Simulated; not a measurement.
# Layer-resolved density of states of 2H-MoTe₂ under 2H-TiBr₂

The density of states of 2H-MoTe₂ under 2H-TiBr₂, projected onto the atoms of each layer (PBE-D3(BJ), 36 × 36 k-points in the plane). Symbols along the top name the layers, the dashed line is the valence edge. The brightest or darkest 1 % of values share one colour.

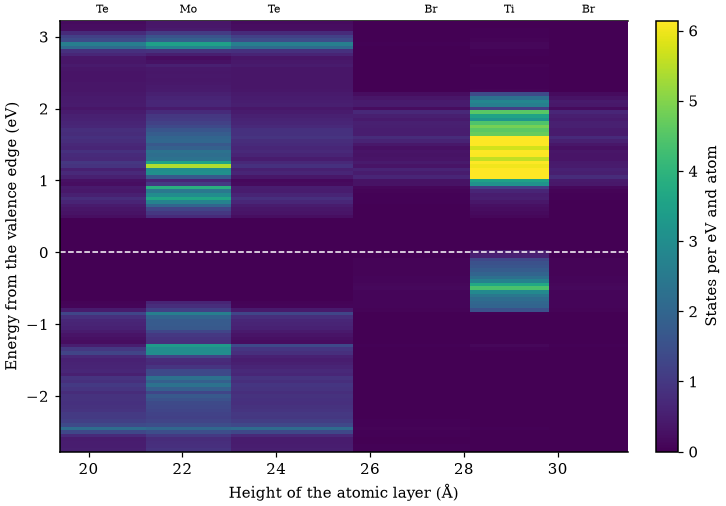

The lower sheet, 2H-MoTe₂, has hardly any states from −0.8 to 0.5 eV, the upper one, 2H-TiBr₂, from −0.1 to 0.8 eV. Both edges of 2H-TiBr₂ lie higher, so electrons come to rest in 2H-MoTe₂ and holes in 2H-TiBr₂: a staggered (type-II) alignment. Spin–orbit coupling is left out. Both sheets share one cell in the plane, so at least one of them is strained.

Values given without a source come from calculations.

Measured cost: 2.8 min on 4 threads of Arm Neoverse V1, shared host (SCF, bands and DOS, PBE-D3(BJ), TiTe2MoBr2, 6 atoms, k-mesh 36×36×1, cutoff 420 eV).
